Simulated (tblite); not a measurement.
**Geometry relaxation of Si$_{3}$NH$_{8}$ (part 2 of 2)**

The same run, continued: Si$_{3}$NH$_{8}$, multiplicity 2; GFN2-xTB geometry optimisation, gas phase (tblite 0.8.0). 

Geometry of the input (Å):
```
Si 0.4788  -1.1495  -0.2388
Si 2.0669  0.5338  -0.0293
N  -1.0970  -0.6584  -0.6669
Si -1.9490  0.0146  0.6246
H  0.9151  -2.0578  -1.3314
H  2.0858  1.3867  -1.2467
H  3.4140  -0.0215  0.2320
H  1.6862  1.4104  1.1320
H  -1.0741  0.0034  -1.4581
H  -1.2551  1.2407  1.0302
H  -1.9559  -0.9523  1.7612
H  -3.3033  0.3103  0.1889
```

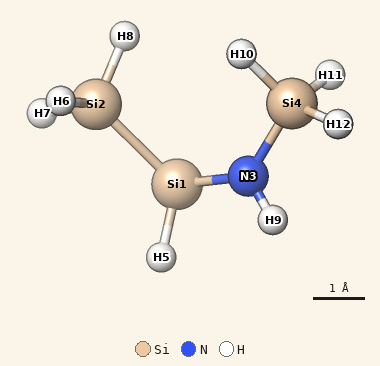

*The geometry at step 95 of the log (ball-and-stick view, seen at a tilt; atoms are numbered from 1 in the order of the input).*

## Trajectory as extended XYZ, continued
```
12
Properties=species:S:1:pos:R:3:forces:R:3 step=60 energy=-331.19308
Si    0.6699   -1.1034   -0.4322    0.0200  -0.0030  -0.0230
Si    2.1488    0.5850   -0.0283    0.0040   0.0150   0.0370
N    -0.9943   -0.5844   -0.5457   -0.0070  -0.0510   0.0560
Si   -1.9951    0.1289    0.6742   -0.0130   0.0170  -0.0100
H     0.8185   -1.8423   -1.7057   -0.0100  -0.0140  -0.0020
H     2.4080    1.6435   -1.0177    0.0070   0.0150   0.0010
H     3.4465   -0.0653    0.1963    0.0110  -0.0040  -0.0300
H     1.8141    1.2958    1.2099   -0.0420   0.0020   0.0160
H    -1.5002   -0.9729   -1.3243   -0.0270   0.0040  -0.0120
H    -1.3764    1.3918    1.0768    0.0220   0.0010  -0.0050
H    -2.1242   -0.7513    1.8419    0.0210   0.0060  -0.0200
H    -3.3034    0.3349    0.0525    0.0120   0.0120  -0.0080
12
Properties=species:S:1:pos:R:3:forces:R:3 step=65 energy=-331.19856
Si    0.6787   -1.1126   -0.4818   -0.0590   0.0550   0.0110
Si    2.1196    0.5891    0.0110   -0.0130  -0.0240  -0.0610
N    -1.0074   -0.6408   -0.5569    0.0620  -0.0010   0.1390
Si   -1.9603    0.1570    0.6491    0.0660  -0.0120   0.0200
H     0.8294   -1.7646   -1.7978   -0.0060  -0.0460  -0.0410
H     2.3447    1.6760   -0.9604   -0.0020  -0.0020   0.0820
H     3.4328   -0.0481    0.1904   -0.0170   0.0190  -0.0150
H     1.7783    1.2374    1.2814   -0.0210   0.0060  -0.0150
H    -1.5582   -1.1514   -1.2258    0.0090  -0.0360  -0.0870
H    -1.2669    1.3976    0.9884    0.0110   0.0180  -0.0070
H    -2.1086   -0.6716    1.8511    0.0070  -0.0020   0.0160
H    -3.2698    0.3922    0.0489   -0.0360   0.0260  -0.0430
12
Properties=species:S:1:pos:R:3:forces:R:3 step=70 energy=-331.20629
Si    0.6977   -1.1265   -0.5435   -0.0010  -0.0600   0.0000
Si    2.0874    0.5891    0.0142    0.0030  -0.0220  -0.0080
N    -0.9981   -0.6991   -0.5323   -0.0510  -0.0460  -0.0220
Si   -1.9176    0.1804    0.6407   -0.0280  -0.0050  -0.0030
H     0.8035   -1.7666   -1.8735    0.0010   0.0110   0.0140
H     2.2922    1.7376   -0.8820   -0.0090   0.0500   0.0280
H     3.4233    0.0025    0.1856    0.0050  -0.0160  -0.0190
H     1.6937    1.1413    1.3146   -0.0030   0.0330  -0.0020
H    -1.5639   -1.2645   -1.1469    0.0190   0.0410   0.0060
H    -1.1803    1.4105    0.9165    0.0210   0.0070   0.0210
H    -2.1041   -0.6041    1.8678    0.0200   0.0250   0.0120
H    -3.2216    0.4594    0.0365    0.0240  -0.0160  -0.0270
12
Properties=species:S:1:pos:R:3:forces:R:3 step=75 energy=-331.20868
Si    0.6943   -1.1401   -0.5396    0.0160   0.0220   0.0190
Si    2.0833    0.5842    0.0104   -0.0250   0.0340   0.0050
N    -1.0017   -0.7127   -0.5251    0.0490   0.0200   0.0330
Si   -1.9152    0.1825    0.6412    0.0320  -0.0020   0.0050
H     0.7969   -1.7717   -1.8728    0.0050  -0.0070  -0.0010
H     2.2895    1.7562   -0.8603   -0.0200  -0.0130   0.0120
H     3.4235    0.0031    0.1724   -0.0150  -0.0140  -0.0070
H     1.6831    1.1444    1.3086    0.0180  -0.0230  -0.0140
H    -1.5660   -1.2616   -1.1519   -0.0400  -0.0090  -0.0400
H    -1.1732    1.4116    0.9230   -0.0070  -0.0290  -0.0100
H    -2.0933   -0.5948    1.8744   -0.0090   0.0260  -0.0010
H    -3.2090    0.4591    0.0174   -0.0040  -0.0060  -0.0010
12
Properties=species:S:1:pos:R:3:forces:R:3 step=80 energy=-331.20976
Si    0.6995   -1.1489   -0.5531    0.0010  -0.0040   0.0050
Si    2.0645    0.5849    0.0171    0.0120  -0.0220   0.0000
N    -0.9980   -0.7315   -0.5232    0.0020   0.0010   0.0120
Si   -1.8956    0.1891    0.6346   -0.0080   0.0040  -0.0110
H     0.7994   -1.7633   -1.8943    0.0030  -0.0090  -0.0010
H     2.2478    1.7733   -0.8306   -0.0030   0.0240  -0.0220
H     3.4106    0.0131    0.1670   -0.0120   0.0030  -0.0140
H     1.6620    1.1138    1.3239    0.0070   0.0000   0.0420
H    -1.5726   -1.2931   -1.1303   -0.0090  -0.0040  -0.0240
H    -1.1279    1.4057    0.8894   -0.0040   0.0100   0.0040
H    -2.0873   -0.5597    1.8821    0.0000   0.0040   0.0100
H    -3.1900    0.4769    0.0150    0.0110  -0.0080  -0.0030
12
Properties=species:S:1:pos:R:3:forces:R:3 step=85 energy=-331.21059
Si    0.6987   -1.1558   -0.5394   -0.0060   0.0040   0.0010
Si    2.0588    0.5855    0.0196    0.0040   0.0240   0.0010
N    -0.9951   -0.7255   -0.5247   -0.0050  -0.0100  -0.0050
Si   -1.8953    0.1872    0.6369   -0.0010  -0.0090  -0.0020
H     0.8045   -1.7802   -1.8764    0.0040  -0.0050   0.0080
H     2.2357    1.7696   -0.8402   -0.0120  -0.0090   0.0140
H     3.4027    0.0087    0.1535    0.0210   0.0050  -0.0030
H     1.6735    1.1229    1.3312    0.0150  -0.0220  -0.0110
H    -1.5658   -1.2600   -1.1599   -0.0030   0.0040   0.0010
H    -1.1355    1.4073    0.9016   -0.0070   0.0100  -0.0040
H    -2.0822   -0.5640    1.8842    0.0000   0.0020  -0.0030
H    -3.1876    0.4645    0.0112   -0.0100   0.0070   0.0010
12
Properties=species:S:1:pos:R:3:forces:R:3 step=90 energy=-331.21118
Si    0.7014   -1.1593   -0.5395   -0.0040  -0.0010   0.0110
Si    2.0560    0.5880    0.0196    0.0070  -0.0580  -0.0090
N    -0.9935   -0.7334   -0.5232    0.0040   0.0160   0.0060
Si   -1.8890    0.1886    0.6346   -0.0050   0.0190  -0.0030
H     0.8041   -1.7958   -1.8703    0.0080  -0.0020   0.0000
H     2.2092    1.7802   -0.8295    0.0020   0.0180   0.0040
H     3.4062    0.0202    0.1421    0.0010   0.0180  -0.0180
H     1.6730    1.0960    1.3409    0.0070   0.0120   0.0230
H    -1.5656   -1.2554   -1.1670    0.0000  -0.0060   0.0020
H    -1.1324    1.4129    0.8959   -0.0050  -0.0090  -0.0120
H    -2.0778   -0.5515    1.8877    0.0020  -0.0080  -0.0050
H    -3.1791    0.4697    0.0063   -0.0170   0.0010   0.0020
12
Properties=species:S:1:pos:R:3:forces:R:3 step=95 energy=-331.21273
Si    0.6960   -1.1771   -0.5245   -0.0070  -0.0100   0.0040
Si    2.0455    0.5744    0.0308   -0.0050   0.0390   0.0170
N    -0.9963   -0.7379   -0.5296   -0.0070   0.0120  -0.0120
Si   -1.8854    0.1992    0.6222   -0.0020  -0.0020   0.0080
H     0.8263   -1.8201   -1.8505   -0.0200   0.0040   0.0090
H     2.1372    1.7885   -0.7986   -0.0030   0.0030   0.0130
H     3.4167    0.0554    0.0969    0.0130  -0.0280  -0.0230
H     1.7039    1.0518    1.3772    0.0000  -0.0070  -0.0070
H    -1.5706   -1.2456   -1.1840    0.0350  -0.0010   0.0210
H    -1.1213    1.4218    0.8692   -0.0070   0.0040  -0.0150
H    -2.0580   -0.5304    1.8849   -0.0100   0.0000  -0.0230
H    -3.1816    0.4803    0.0037    0.0130  -0.0130   0.0090
12
Properties=species:S:1:pos:R:3:forces:R:3 step=100 energy=-331.21447
Si    0.6969   -1.1807   -0.5139    0.0230   0.0420   0.0010
Si    2.0460    0.5788    0.0371    0.0240  -0.0530  -0.0180
N    -0.9978   -0.7483   -0.5238    0.0160  -0.0030  -0.0380
Si   -1.8885    0.2057    0.6121    0.0060  -0.0130  -0.0280
H     0.8311   -1.8336   -1.8364   -0.0250   0.0160   0.0280
H     2.1003    1.8248   -0.7482    0.0000  -0.0150   0.0100
H     3.4243    0.0602    0.0317   -0.0650   0.0190  -0.0150
H     1.7443    1.0056    1.4089    0.0050  -0.0030   0.0130
H    -1.5645   -1.2604   -1.1813    0.0130   0.0060   0.0380
H    -1.1227    1.4312    0.8247    0.0160   0.0350   0.0160
H    -2.0683   -0.5032    1.8818    0.0100  -0.0210   0.0330
H    -3.1888    0.4801    0.0051   -0.0230  -0.0090  -0.0400
12
Properties=species:S:1:pos:R:3:forces:R:3 step=105 energy=-331.21711
Si    0.6987   -1.1873   -0.4914   -0.0070  -0.0170  -0.0130
Si    2.0402    0.5716    0.0543   -0.0100   0.0440   0.0120
N    -0.9913   -0.7452   -0.5333   -0.0340   0.0000  -0.0140
Si   -1.8846    0.2207    0.5894   -0.0180   0.0150   0.0180
H     0.8273   -1.8541   -1.8041    0.0120  -0.0130  -0.0160
H     2.0250    1.8493   -0.6782   -0.0010   0.0020  -0.0020
H     3.4208    0.0854   -0.0649    0.0010  -0.0070   0.0160
H     1.8021    0.9395    1.4579    0.0270  -0.0230  -0.0190
H    -1.5570   -1.2800   -1.1737    0.0190   0.0200   0.0370
H    -1.1269    1.4568    0.7866    0.0000  -0.0070   0.0010
H    -2.0513   -0.4749    1.8705    0.0060   0.0020   0.0070
H    -3.1907    0.4784   -0.0155    0.0050  -0.0160  -0.0290
12
Properties=species:S:1:pos:R:3:forces:R:3 step=110 energy=-331.21848
Si    0.6995   -1.1834   -0.4881   -0.0210   0.0120  -0.0200
Si    2.0406    0.5779    0.0569    0.0060  -0.0160  -0.0050
N    -0.9937   -0.7482   -0.5296   -0.0130  -0.0120   0.0110
Si   -1.8931    0.2299    0.5788    0.0150  -0.0050  -0.0090
H     0.8270   -1.8627   -1.7952    0.0070  -0.0040  -0.0100
H     1.9973    1.8864   -0.6196   -0.0040  -0.0170   0.0080
H     3.4184    0.0990   -0.1264   -0.0160   0.0110   0.0050
H     1.8562    0.8745    1.4839    0.0130   0.0120   0.0040
H    -1.5603   -1.3108   -1.1443    0.0150   0.0110   0.0160
H    -1.1319    1.4667    0.7499   -0.0010   0.0150   0.0130
H    -2.0529   -0.4413    1.8750   -0.0120   0.0120  -0.0170
H    -3.1947    0.4722   -0.0438    0.0110  -0.0190   0.0040
12
Properties=species:S:1:pos:R:3:forces:R:3 step=115 energy=-331.21902
Si    0.6988   -1.1809   -0.4991    0.0070  -0.0080   0.0000
Si    2.0373    0.5766    0.0605   -0.0010   0.0050   0.0080
N    -0.9959   -0.7540   -0.5275    0.0120   0.0010   0.0050
Si   -1.8892    0.2359    0.5741    0.0010  -0.0010   0.0070
H     0.8289   -1.8572   -1.8078   -0.0030   0.0070  -0.0050
H     1.9895    1.8901   -0.6054   -0.0030  -0.0130   0.0030
H     3.4137    0.1008   -0.1310    0.0070   0.0040  -0.0030
H     1.8653    0.8669    1.4912    0.0020  -0.0010  -0.0090
H    -1.5645   -1.3313   -1.1255   -0.0070   0.0030  -0.0010
H    -1.1250    1.4716    0.7449   -0.0090   0.0000  -0.0060
H    -2.0551   -0.4271    1.8727   -0.0080   0.0020   0.0060
H    -3.1914    0.4689   -0.0495    0.0020   0.0010  -0.0050
12
Properties=species:S:1:pos:R:3:forces:R:3 step=120 energy=-331.21929
Si    0.7029   -1.1870   -0.5029    0.0020  -0.0020   0.0070
Si    2.0354    0.5722    0.0663    0.0030  -0.0130  -0.0020
N    -0.9918   -0.7585   -0.5234   -0.0010  -0.0030   0.0140
Si   -1.8849    0.2420    0.5692   -0.0050   0.0000  -0.0040
H     0.8284   -1.8586   -1.8145   -0.0040   0.0100  -0.0050
H     1.9586    1.8955   -0.5742    0.0000   0.0050  -0.0100
H     3.4151    0.1185   -0.1561   -0.0040   0.0030   0.0010
H     1.8813    0.8358    1.5035    0.0030  -0.0020   0.0060
H    -1.5661   -1.3439   -1.1083    0.0050  -0.0040  -0.0080
H    -1.1221    1.4802    0.7238   -0.0020   0.0000   0.0030
H    -2.0592   -0.4054    1.8751    0.0020   0.0050  -0.0020
H    -3.1853    0.4695   -0.0610    0.0010   0.0000  -0.0020
12
Properties=species:S:1:pos:R:3:forces:R:3 step=125 energy=-331.21948
Si    0.7033   -1.1889   -0.4994   -0.0050   0.0040  -0.0010
Si    2.0369    0.5703    0.0692   -0.0080   0.0070  -0.0030
N    -0.9930   -0.7662   -0.5158    0.0010  -0.0020  -0.0030
Si   -1.8878    0.2418    0.5678    0.0040   0.0040   0.0040
H     0.8283   -1.8470   -1.8183   -0.0010   0.0050   0.0010
H     1.9565    1.8947   -0.5707   -0.0040  -0.0080   0.0000
H     3.4145    0.1189   -0.1647    0.0110  -0.0050  -0.0010
H     1.8962    0.8329    1.5082   -0.0030  -0.0050  -0.0030
H    -1.5661   -1.3469   -1.1070    0.0150   0.0010   0.0040
H    -1.1278    1.4826    0.7185    0.0020  -0.0020   0.0020
H    -2.0629   -0.3988    1.8763   -0.0010   0.0020   0.0050
H    -3.1857    0.4668   -0.0665   -0.0120   0.0000  -0.0060
12
Properties=species:S:1:pos:R:3:forces:R:3 step=128 energy=-331.21955
Si    0.7043   -1.1881   -0.5019    0.0020  -0.0040   0.0020
Si    2.0374    0.5693    0.0702    0.0040  -0.0020   0.0000
N    -0.9928   -0.7699   -0.5118   -0.0010   0.0050   0.0010
Si   -1.8878    0.2438    0.5662   -0.0080   0.0000   0.0000
H     0.8265   -1.8386   -1.8243    0.0010  -0.0010  -0.0050
H     1.9507    1.8958   -0.5627   -0.0020   0.0020  -0.0030
H     3.4158    0.1217   -0.1694    0.0010  -0.0010  -0.0010
H     1.9007    0.8225    1.5109   -0.0030   0.0000   0.0040
H    -1.5655   -1.3570   -1.0965    0.0040  -0.0040  -0.0030
H    -1.1258    1.4837    0.7105    0.0040   0.0030   0.0050
H    -2.0660   -0.3901    1.8778    0.0000   0.0030   0.0010
H    -3.1851    0.4671   -0.0715   -0.0020  -0.0020   0.0000
```

## Summary

| quantity | value |
| --- | --- |
| outcome | converged |
| total energy | −331.2195 eV |
| hardware | 1 CPU thread, shared host |
| wall time | 3.5 s |
| peak memory | 0.17 GiB |

Hardware: one thread of Arm Neoverse V1. The machine was shared with other jobs.
